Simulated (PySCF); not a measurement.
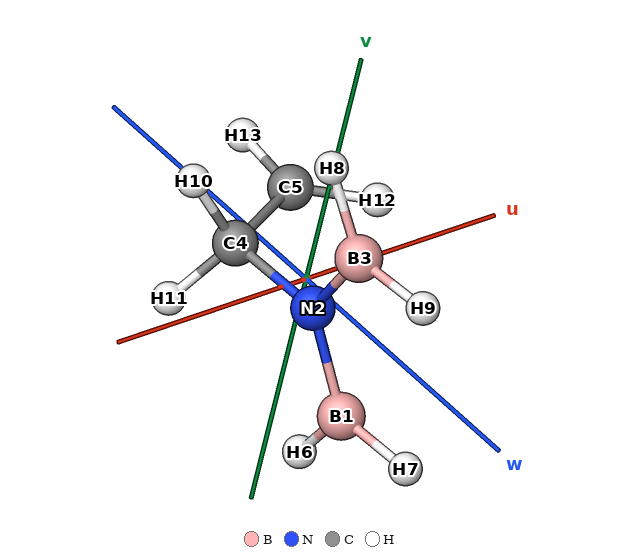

The lines u, v and w are the principal axes of the g tensor. The species is neutral and a spin doublet. Computed geometry: GFN2-xTB optimisation. No frequency run is at hand to confirm it as a minimum. Properties computed with UKS B3LYP, pcH-1 on B C H N, non-relativistic, mean-field spin-orbit, GIAO (PySCF 2.14.0).

Along which axis does g lie farthest from the free-electron value?

Along w (nearly parallel to the N2–C4 bond): the shift is 625 ppm.

Give the principal values and shifts.

```csv
axis,g,shift (ppm)
u,2.00274,419
v,2.00219,−133
w,2.00294,625
```

The geometry is semi-empirical. Around B such bond lengths and angles can be off by a tenth of an ångström or more and by several degrees, and values that hang on the shape move with them.

The PySCF run behind this (13 atoms in its input) needed 22 s of wall time on one thread of Arm Neoverse V2, with a peak memory of 0.73 GiB. The host was shared, so the time is rough.
